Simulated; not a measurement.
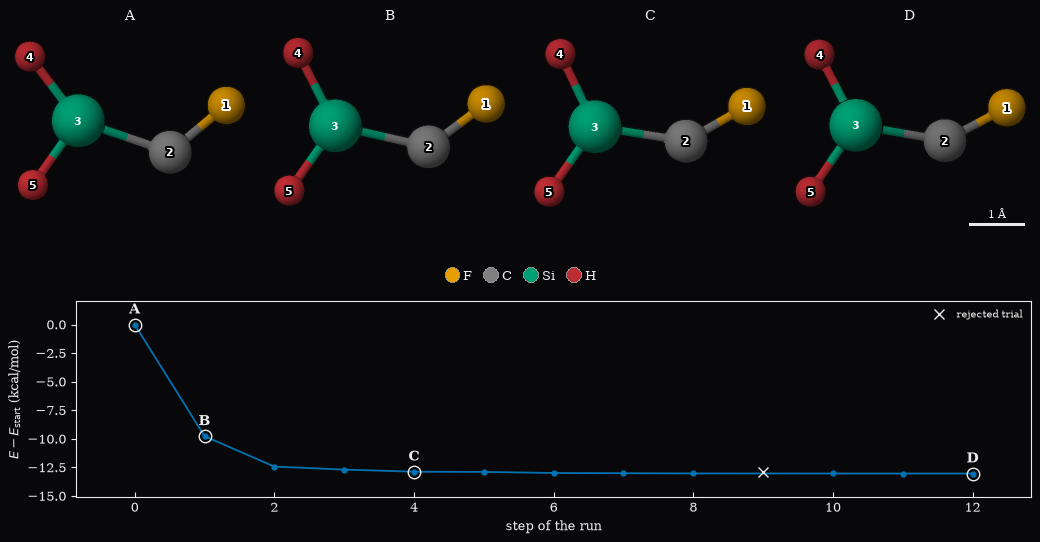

Frames of a relaxation of CH₂FSi (multiplicity 2), marked on the history of the run. Style: ball-and-stick. Shown face on.

All numbers below come from UKS PBE0-D4/def2-TZVP. Set-up: force threshold 0.005 eV/Å; at most 200 steps.

Question: Describe the path.

Answer: C2 moves most after the best rigid fit: 0.24 Å. By element the largest moves are C 0.24 Å, Si 0.22 Å, H 0.20 Å, F 0.04 Å. Among the contacts that change: C2–Si3 1.790 → 1.714 Å, F1–C2 1.355 → 1.293 Å, Si3–H5 1.456 → 1.472 Å, Si3–H4 1.471 → 1.482 Å. Among the angles between lasting bonds that change: C2–Si3–H4 145.5° → 121.6°, F1–C2–Si3 121.8° → 142.2°, H4–Si3–H5 107.6° → 117.9°. Over 11 accepted moves (12 points after the start) the energy falls by 13.0 kcal/mol. The largest force component goes from 2.1 to 0.0021 eV/Å. The line search rejected the trial step at point 9 of the run, counted from 0. The run took 39 s on 2 threads of Arm Neoverse V1, with other jobs on the host. From step 0 to 1: H4 moves most (0.17 Å), energy −9.77 kcal/mol. From step 1 to 4: C2 moves most (0.12 Å), energy −3.11 kcal/mol. From step 4 to 12: Si3 moves most (0.17 Å), energy −0.16 kcal/mol.
